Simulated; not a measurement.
**Run report: TaTi, single-point calculation**

TaTi (4 atoms in the cell), computed with DFT PBE, scalar-relativistic, plane waves, PAW, spin-polarised.

The structure was made by a generator, so it may or may not be a known phase. Figures and captions count atoms from 1; the log counts them from 0 in places.

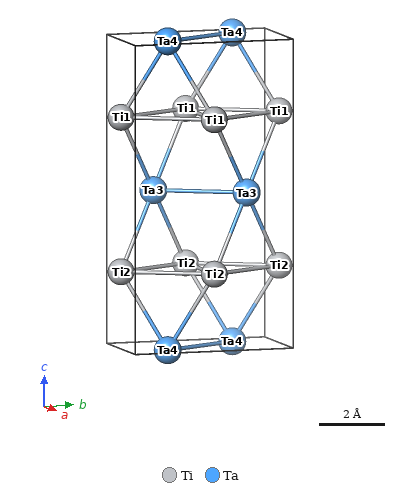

*The input geometry (ball-and-stick view of the cell 2 times as large as that of the calculation, set on its symmetry axes, seen slightly off an axis; atoms are numbered from 1 in the order of the input). An atom can appear more than once, as a periodic image.*

**Key numbers**

| quantity | value |
| --- | --- |
| outcome | converged |
| space group (tolerance 0.01 Å) | Cccm (66) |
| electrons treated | 50 |
| free energy | −24863.4545 eV |
| Fermi energy | 15.866 eV |
| gap on the k-point mesh | none (metallic) |
| net moment of the cell | 0.00 μB |
| integrated absolute moment | 0.00 μB |
| pressure | 0.17 GPa |
| largest force (length of the vector) | under 0.001 eV/Å |
| hardware | 1 thread of Intel Xeon (Granite Rapids), 32 GiB of memory available, shared host |
| wall time | 7.3 s |
| peak memory | 0.47 GiB |

**Notes**

The program warns: some starting moments were not kept. Spin–orbit coupling is left out, which matters for Ta.

**Input file**
```yaml
crystal:
  lattice:
    - [1.4444413007, -2.5654871099, 0.0]
    - [1.4444413007, 2.5654871099, 0.0]
    - [0.0, 0.0, 9.6306392316]
  atoms:
    - { symbol: Ti, position: [0.5, 0.5, 0.75], spin: 1.0 }
    - { symbol: Ti, position: [0.5, 0.5, 0.25], spin: 1.0 }
    - { symbol: Ta, position: [0.0, 0.5, 0.5] }
    - { symbol: Ta, position: [0.5, 0.0, 0.0] }
basis:
  ecutwfc: 420
kpoints:
  mp_grid: { grid: [6, 6, 2] }
hamiltonian:
  xc: pbe
scf:
  occupations: { method: gaussian, width: 0.1 }
  lower_state_search: "off"
output:
  forces: true
  stress: true
  eigenvalues: true
  populations: true
magnetization:
  spin_polarized: true
```

Launched with:
```bash
dft run input.yaml --threads 1 --pin off --max-ram 2560MiB --backend cpu --events-out ev --progress --plain --runs-dir out
```

**What the program printed**
```
Engine: dft, x86_64-unknown-linux-gnu
Pseudopotentials: kind: paw
Pseudopotential: Ti, paw, valence charge 12, recommended cutoff 420 eV (normal), Ti.paw
Pseudopotential: Ta, paw, valence charge 13, recommended cutoff 420 eV (normal), Ta.paw
Functional definition: PBE
  parameter kappa = 0.804
  parameter beta = 0.06672455060314922
  exchange = pbe_x(kappa = kappa, mu = beta*pi^2/3)
  correlation = pbe_c(beta = beta)
Crystal: 4 atoms, lattice volume = 71.376 Å³
Basis set: ecut = 420 eV, 1381 PW (Γ), exchange–correlation on 40×40×144 points (8 copies of the dense FFT grid, shifted against one another)
Bands: 32, of which v1, the nominal top of the filled ones, is band 25 counted from 1 (24 counted from 0)
Symmetry: 8 space group operations
Space group: Cccm (ITA 66), of the structure as read, at distance tolerance 4.1e-5 Å
Magnetic group: BNS 66.491 (UNI 589), of the structure as read, at distance tolerance 4.1e-5 Å
k-points: 26 of 72
Non-local potential: Ti, projectors of the file, l = 0: 3, l = 1: 2, l = 2: 3, l = 3: 1
Non-local potential: Ta, projectors of the file, l = 0: 3, l = 1: 2, l = 2: 2, l = 3: 1
PAW form: soft (Blöchl's): semilocal exchange-correlation on the pseudo side does not see the compensation charge
PAW one-centre angular grid: Ti, 590 points (default); XC on 64 Gauss nodes
PAW one-centre angular grid: Ta, 590 points (default); XC on 64 Gauss nodes
Initial density: superposition of atomic densities (chi_scale 0.1, normalization cell)
Starting moments: Σ|m| = 2 μB on 2 of 4 sites
Initial wavefunctions: pseudopotential atomic-orbital guess
Functional: x = pbe(κ = 0.804, μ = 0.2195149727645171), c = pbe(β = 0.06672455060314922)
SCF iter   1: F=—  HF=-24863.732541 eV  |F-HF|=—  |Δ(HF+E_count)|=         —  Δρ=4.44e-2 (↑4.44e-2 ↓2.52e-2)  dr2=1.61e0  dr2_m=5.34e-1  M=1.216 μB ∫|m|=1.238 μB  β_m=0.30  ethr=3.10e-3  ⟨swp⟩=4.1  Hψ=6191  notcnv=0
preconditioner: auto → Kerker (q_TF=auto, 2.571 Å⁻¹)  [metal: Δε(μ)=0.006 eV  Ē_g=3.745 eV  σ=0.100 eV  W_gap=0.03  n_scr=16 (ndim 8)  ℏωp=18.6 eV  f_vac=0.000  D(μ)=7.05/eV (n_scr^D=78)]
spin=Collinear: Kerker preconditioning applied to the charge; magnetization (m = ρ↑ − ρ↓) channel mixes plain (no charge-response kernel on spin).
SCF iter   2: F=—  HF=-24863.535965 eV  |F-HF|=—  |Δ(HF+E_count)|=   1.97e-1  Δρ=3.20e-2 (↑3.20e-2 ↓2.03e-2)  dr2=8.05e-1  dr2_m=3.07e-1  M=1.125 μB ∫|m|=1.144 μB  β_m=0.30  ethr=3.10e-3  ⟨swp⟩=2.0  Hψ=2336  notcnv=0  defer=78
SCF iter   3: F=—  HF=-24863.364326 eV  |F-HF|=—  |Δ(HF+E_count)|=   1.72e-1  Δρ=1.78e-2 (↑1.53e-2 ↓1.78e-2)  dr2=2.00e-2  dr2_m=1.71e-1  M=1.043 μB ∫|m|=1.055 μB  β_m=0.30  ethr=1.61e-3  ⟨swp⟩=3.3  Hψ=3113  notcnv=0  defer=79
SCF iter   4: F=—  HF=-24863.389573 eV  |F-HF|=—  |Δ(HF+E_count)|=   2.52e-2  Δρ=1.33e-2 (↑1.32e-2 ↓1.33e-2)  dr2=1.20e-2  dr2_m=1.12e-1  M=0.950 μB ∫|m|=0.961 μB  β_m=0.30  ethr=3.99e-5  ⟨swp⟩=2.1  Hψ=2516  notcnv=0  defer=77
SCF iter   5: F=—  HF=-24863.406112 eV  |F-HF|=—  |Δ(HF+E_count)|=   1.65e-2  Δρ=1.10e-2 (↑1.02e-2 ↓1.10e-2)  dr2=1.75e-3  dr2_m=7.24e-2  M=0.877 μB ∫|m|=0.886 μB  β_m=0.30  ethr=2.41e-5  ⟨swp⟩=1.5  Hψ=1757  notcnv=0  defer=77
SCF iter   6: F=—  HF=-24863.417695 eV  |F-HF|=—  |Δ(HF+E_count)|=   1.16e-2  Δρ=8.78e-3 (↑8.56e-3 ↓8.78e-3)  dr2=1.64e-4  dr2_m=4.91e-2  M=0.801 μB ∫|m|=0.809 μB  β_m=0.30  ethr=3.51e-6  ⟨swp⟩=2.1  Hψ=2587  notcnv=0  defer=77
SCF iter   7: F=—  HF=-24863.425615 eV  |F-HF|=—  |Δ(HF+E_count)|=   7.92e-3  Δρ=7.33e-3 (↑7.33e-3 ↓7.12e-3)  dr2=8.81e-5  dr2_m=3.41e-2  M=0.731 μB ∫|m|=0.738 μB  β_m=0.30  ethr=3.28e-7  ⟨swp⟩=2.0  Hψ=2703  notcnv=0  defer=77
SCF iter   8: F=—  HF=-24863.431375 eV  |F-HF|=—  |Δ(HF+E_count)|=   5.76e-3  Δρ=6.15e-3 (↑6.15e-3 ↓6.02e-3)  dr2=5.92e-5  dr2_m=2.42e-2  M=0.667 μB ∫|m|=0.673 μB  β_m=0.30  ethr=1.76e-7  ⟨swp⟩=2.0  Hψ=2520  notcnv=0  defer=77
SCF iter   9: F=—  HF=-24863.435750 eV  |F-HF|=—  |Δ(HF+E_count)|=   4.37e-3  Δρ=5.29e-3 (↑5.01e-3 ↓5.29e-3)  dr2=2.58e-4  dr2_m=1.73e-2  M=0.611 μB ∫|m|=0.617 μB  β_m=0.30  ethr=1.18e-7  ⟨swp⟩=2.2  Hψ=2841  notcnv=0  defer=77
Mixer restart at iter 9: flushing history
spin-set hold released at iteration 9 (site moments contracting): the magnetisation degrees of freedom join the quasi-Newton model from the next iteration; the mixer history was flushed
SCF iter  10: F=—  HF=-24863.439106 eV  |F-HF|=—  |Δ(HF+E_count)|=   3.36e-3  Δρ=4.53e-3 (↑4.53e-3 ↓4.39e-3)  dr2=4.41e-5  dr2_m=1.30e-2  M=0.554 μB ∫|m|=0.560 μB  β_m=0.42  ethr=1.18e-7  ⟨swp⟩=2.1  Hψ=2496  notcnv=0  defer=78
SCF iter  11: F=—  HF=-24863.448901 eV  |F-HF|=—  |Δ(HF+E_count)|=   9.79e-3  Δρ=3.11e-3 (↑1.47e-3 ↓3.11e-3)  dr2=6.85e-3  dr2_m=3.23e-3  M=0.357 μB ∫|m|=0.360 μB  β_m=0.54  ethr=8.82e-8  ⟨swp⟩=2.9  Hψ=3199  notcnv=0  defer=77
SCF iter  12: F=—  HF=-24863.452849 eV  |F-HF|=—  |Δ(HF+E_count)|=   3.95e-3  Δρ=6.83e-4 (↑6.83e-4 ↓6.30e-4)  dr2=3.34e-5  dr2_m=2.74e-4  M=0.168 μB ∫|m|=0.170 μB  β_m=0.77  ethr=8.82e-8  ⟨swp⟩=3.1  Hψ=3340  notcnv=0  defer=76
SCF iter  13: F=—  HF=-24863.453815 eV  |F-HF|=—  |Δ(HF+E_count)|=   9.65e-4  Δρ=4.85e-4 (↑4.85e-4 ↓4.55e-4)  dr2=1.07e-5  dr2_m=1.43e-4  M=0.112 μB ∫|m|=0.113 μB  β_m=0.89  ethr=6.67e-8  ⟨swp⟩=2.5  Hψ=3015  notcnv=0  defer=75
SCF iter  14: F=—  HF=-24863.454458 eV  |F-HF|=—  |Δ(HF+E_count)|=   6.43e-4  Δρ=1.13e-4 (↑1.13e-4 ↓1.01e-4)  dr2=1.81e-5  dr2_m=5.52e-6  M=0.003 μB ∫|m|=0.009 μB  β_m=0.94  ethr=2.14e-8  ⟨swp⟩=3.1  Hψ=3348  notcnv=0  defer=75
SCF iter  15: F=—  HF=-24863.454471 eV  |F-HF|=—  |Δ(HF+E_count)|=   1.29e-5  Δρ=4.64e-5 (↑4.64e-5 ↓3.74e-5)  dr2=1.08e-6  dr2_m=7.40e-7  M=0.006 μB ∫|m|=0.006 μB  β_m=0.91  ethr=2.14e-8  ⟨swp⟩=2.1  Hψ=2668  notcnv=0  defer=73
SCF iter  16: F=—  HF=-24863.454473 eV  |F-HF|=—  |Δ(HF+E_count)|=   2.00e-6  Δρ=1.90e-5 (↑1.90e-5 ↓1.61e-5)  dr2=9.79e-7  dr2_m=9.84e-8  M=0.002 μB ∫|m|=0.002 μB  β_m=0.95  ethr=2.16e-9  ⟨swp⟩=2.0  Hψ=2810  notcnv=0  defer=73
iter 17 did not close the SCF: its close was put off for a magnetic moment that had not settled (scf_convergence_deferred on its scf_iter line)
SCF iter  17: F=-24863.454473 eV  HF=-24863.454473 eV  |F-HF|=1.12e-8  |Δ(HF+E_count)|=   1.11e-7  Δρ=4.50e-6 (↑3.88e-6 ↓4.50e-6)  dr2=6.25e-9  dr2_m=1.01e-8  M=0.000 μB ∫|m|=0.001 μB  β_m=0.98  ethr=2.00e-10  ⟨swp⟩=7.4  Hψ=6432  notcnv=0
iter 18 did not close the SCF: its close was put off for a magnetic moment that had not settled (scf_convergence_deferred on its scf_iter line)
SCF iter  18: F=-24863.454473 eV  HF=-24863.454473 eV  |F-HF|=3.16e-9  |Δ(HF+E_count)|=   3.01e-8  Δρ=1.75e-6 (↑1.18e-6 ↓1.75e-6)  dr2=5.01e-9  dr2_m=9.75e-10  M=0.000 μB ∫|m|=0.000 μB  β_m=0.99  ethr=1.25e-11  ⟨swp⟩=1.7  Hψ=4780  notcnv=0
iter 19 did not close the SCF: its close was put off for a magnetic moment that had not settled (scf_convergence_deferred on its scf_iter line)
SCF iter  19: F=-24863.454473 eV  HF=-24863.454473 eV  |F-HF|=8.73e-11  |Δ(HF+E_count)|=   2.64e-9  Δρ=4.62e-7 (↑4.20e-7 ↓4.62e-7)  dr2=1.02e-10  dr2_m=1.11e-10  M=0.000 μB ∫|m|=0.000 μB  β_m=0.99  ethr=1.00e-11  ⟨swp⟩=1.0  Hψ=3930  notcnv=0
SCF iter  20: F=-24863.454473 eV  HF=-24863.454473 eV  |F-HF|=1.46e-11  |Δ(HF+E_count)|=  3.89e-10  Δρ=9.67e-8 (↑9.67e-8 ↓8.79e-8)  dr2=1.12e-11  dr2_m=4.49e-12  M=0.000 μB ∫|m|=0.000 μB  ethr=1.00e-12  ⟨swp⟩=1.0  Hψ=3926  notcnv=0
WARN: the starting moments were not kept: the SCF closed with an absolute magnetisation of 1.3e-5 μB, where they sum to 2 μB in size (2 sites). That is at most 0.1 of that sum. Measured as dr2_m measures the in/out step, that magnetisation stands 8.9e-12 eV from none, at or under the dr2_threshold of 1.0e-7 eV: it is no larger than a step whose dr2_m would equal this threshold. The system may hold no moment; this SCF shows only that its start led to no more than that. To try another start: raise the starting moments (crystal.atoms[].spin, magnetization.per_species, magnetization.initial_magnetization, or on a non-collinear deck that types none of these the spinor_matrix: blocks that start its atoms; where the total moment is fixed, keep their sum and leave initial_magnetization as it is; typed ones take the place of any that the run laid by itself, positive ones on a crystal's lanthanoids without a Hubbard term where scf.initial_density.shell_occupations: [] is typed) or, if the notice of its spin-set hold's release reads "site moments contracting" or "site moments show no strong build", lengthen the hold (scf.mixing.spin_hold: { on: { confirm: 4 } }). Each may lead to a state that holds a moment. A second SCF, from the converged charge density, with the starting moments and any scf.initial_density.shell_occupations laid on it anew, would have followed, and was not run: the deck does not ask for one (magnetization.retry_lost_moments is false, the default). To let it run, set magnetization.retry_lost_moments: true and run the deck again, where that key's refused combinations let it; where memory then withholds it, that run's warning says so.
SCF 1 converged in 20 iterations: F = -24863.454473 eV  dr2 = 1.12e-11
  greatest PAW one-centre occupation: 1.000 electrons in one spin orbital (limit 2), on the Ta atom at site 3 (counted from 0), in its partial waves of l = 0
```

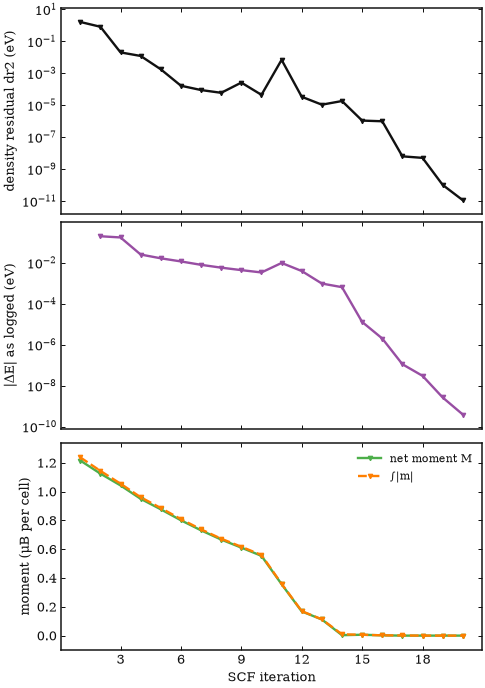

*Convergence of the self-consistent field: density residual dr2, size of the energy change and magnetic moment against the SCF iteration.*

The residual falls unevenly and jumps up by a factor of two or more 2 times on the way down. The net moment goes from 1.2 to 0.0 μB per cell, and ∫|m| falls to zero.

```
SCF converged after 20 iterations
Magnetization: 0.0000 μB (25.0000 up, 25.0000 down)
Absolute magnetization: 0.0000 μB (∫|ρ↑−ρ↓|, with the PAW one-centre terms)
Spin contamination: 0.0000 ħ² per cell (⟨S²⟩ above its minimum at these occupations)
Per-site moments (μB) at R_I (Å): [(1.4685464688745111e-6, 1.164087822666905), (1.4685464688452847e-6, 1.164087822666905), (2.169366008256567e-6, 1.164087822666905), (2.1693660083081166e-6, 1.164087822666905)]
Free energy (F): -24863.454473 eV
Harris-Foulkes:  -24863.454473 eV  (|F-HF|=1.46e-11)
Internal energy: -24863.420181 eV  (E = F + TS)
E sigma→0 (E₀):  -24863.437327 eV
Entropy (-TS):   -0.034293 eV (-8.573 meV/atom)
Fermi energy:    15.865977 eV
--- Per-component energies (eV) ---
  E_band       = -532.146481
  E_kinetic    = 1276.541750
  E_local      = -2756.239785  (includes V_loc(G=0)·N_el)
  E_nonlocal   = 46.038433
  E_hartree    = 1060.286063
  E_xc         = -631.523256
  E_vxc        = -651.578908  (∫ρ·V_xc dr)
  E_paw        = -18888.343160  (= ΣΔE_a)
  E_vpaw       = -567.480590  (= ΣTr[D̂ρ^β])
  E_aug_tail   = 0.000530  (compensation charges beyond the density's cutoff)
  E_ewald      = -4970.180757
  E_smearing   = -0.034293  (= −TS)
  E_closure    = 0.000000  (closes the sum)
  Σ components = -24863.454473   (vs F -24863.454473, Δ=0.00e0)
--- Forces (eV/Å), atoms counted from 1 ---
  atom   1  Ti     0.00000000     0.00000000     0.00000000
  atom   2  Ti    -0.00000000    -0.00000000    -0.00000000
  atom   3  Ta    -0.00000000    -0.00000000     0.00000000
  atom   4  Ta     0.00000000     0.00000000     0.00000000
  max |Σ_I F_I| component: 1.42e-29 eV/Å
--- Stress (GPa, compression-positive) ---
        0.665396       0.000000      -0.000000
        0.000000      -0.076071       0.000000
       -0.000000       0.000000      -0.065903
  P = ⅓ Tr σ = 0.1745 GPa (1.745 kbar)
--- Band table (eV; the first three rows and the last of 52) ---
  k-point 0 ↑: bands = ["-51.3749", "-51.3748", "-40.5893", "-40.5883", "-18.1460", "-17.9804", "-17.4811", "-17.4745", "-17.3900", "-17.3895", "-16.8497", "-16.6569", "-16.6150", "-16.6014", "-16.5964", "-16.5913", "8.7311", "9.8894", "11.7385", "12.4356", "15.1145", "15.7968", "16.0549", "16.4095", "16.6173", "16.6632", "16.9731", "17.2378", "17.2511", "17.3662", "17.6160", "17.6947"]
  k-point 1 ↑: bands = ["-51.3748", "-51.3748", "-40.5888", "-40.5888", "-18.0691", "-18.0691", "-17.4778", "-17.4778", "-17.3898", "-17.3898", "-16.7474", "-16.7474", "-16.6089", "-16.6089", "-16.5931", "-16.5931", "9.1951", "9.1951", "12.2315", "12.2315", "15.6745", "15.6745", "15.9549", "15.9549", "16.5227", "16.5227", "17.3030", "17.3030", "17.4503", "17.4503", "17.6256", "17.6256"]
  k-point 2 ↑: bands = ["-51.3551", "-51.3549", "-40.5696", "-40.5687", "-18.0898", "-17.9515", "-17.7119", "-17.6435", "-17.5350", "-17.4801", "-16.8130", "-16.7217", "-16.7199", "-16.6624", "-16.6346", "-16.6296", "9.6639", "10.8442", "12.2493", "13.1705", "15.0191", "15.2701", "15.5884", "15.6710", "16.0917", "16.6046", "16.7795", "17.2117", "17.2814", "17.5049", "17.5850", "18.0780"]
  k-point 25 ↓: bands = ["-51.3043", "-51.3043", "-40.5179", "-40.5179", "-18.3846", "-18.3846", "-17.9024", "-17.9024", "-17.6011", "-17.6011", "-17.0250", "-17.0250", "-16.7373", "-16.7373", "-16.6891", "-16.6891", "12.2845", "12.2845", "12.9750", "12.9750", "14.4333", "14.4333", "14.8386", "14.8386", "16.4758", "16.4758", "16.7381", "16.7381", "18.3357", "18.3357", "19.3732", "19.3732"]
--- Löwdin populations: 4 sites ---
  site symbol       q [e]    m [muB]
     0     Ti     11.7080     0.0000
     1     Ti     11.7080     0.0000
     2     Ta     13.0740     0.0000
     3     Ta     13.0740     0.0000
  spilling = 0.008720 (of n_electrons = 50.000000)
```

**File populations.tsv**
```
# site	symbol	l	j	q_up	q_dn
# orbitals = lowdin
# n_electrons = 50.000000
# spilling = 0.008720
0	Ti	0_3S	-	0.958655	0.958655
0	Ti	0_4S	-	0.414085	0.414085
0	Ti	1_3P	-	2.993505	2.993505
0	Ti	2_3D	-	1.487761	1.487759
1	Ti	0_3S	-	0.958655	0.958655
1	Ti	0_4S	-	0.414085	0.414085
1	Ti	1_3P	-	2.993505	2.993505
1	Ti	2_3D	-	1.487761	1.487759
2	Ta	0_5S	-	0.976109	0.976109
2	Ta	0_6S	-	0.462143	0.462142
2	Ta	1_5P	-	2.988431	2.988431
2	Ta	2_5D	-	2.110307	2.110304
3	Ta	0_5S	-	0.976109	0.976109
3	Ta	0_6S	-	0.462143	0.462142
3	Ta	1_5P	-	2.988431	2.988431
3	Ta	2_5D	-	2.110307	2.110304
```

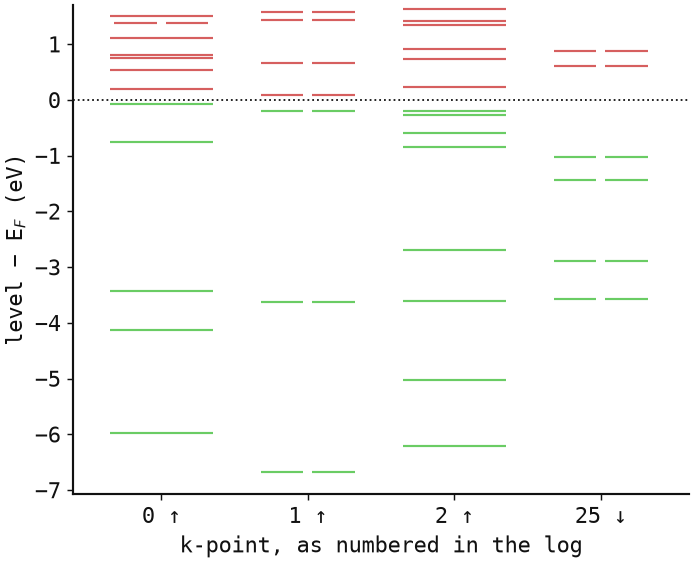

*Kohn–Sham levels near the Fermi level (dotted) at the few k-points that the log prints; levels within 0.02 eV of each other stand side by side.*

The system is metallic on the full mesh.
